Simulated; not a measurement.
```xyz
6
charge 0, multiplicity 1
Mg   -0.6063    0.8707   -1.4192
C    -0.0255   -0.0615    0.3238
B    -0.3496   -0.2026    1.9372
N     0.6701   -0.8354    1.0723
H    -1.1496    1.6785   -2.7987
H     1.4609   -1.4496    0.8845
```

Describe the molecule in this file.

Formula CH2BMgN. This geometry has Cs symmetry. All atoms lie on one plane. Coordination, clear cases only: 1 Mg linear.

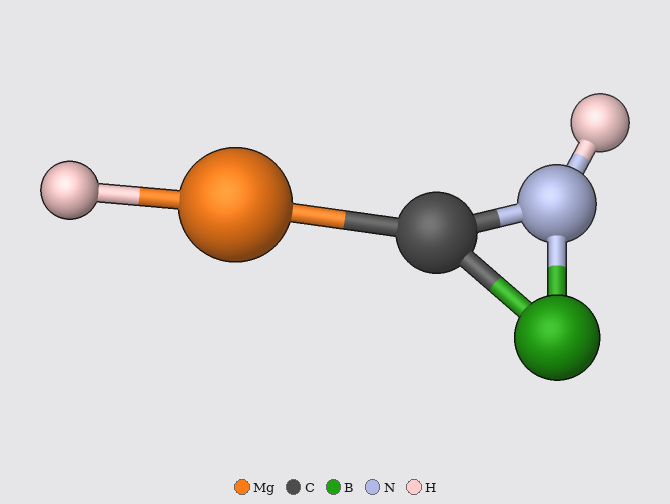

Figure made from data computed with an electronic-structure code.

The PBE-D4/def2-TZVPP run behind this (6 atoms in its input) took 3.9 s on 2 threads of Arm Neoverse V1. The host was shared, and the program was a development build.
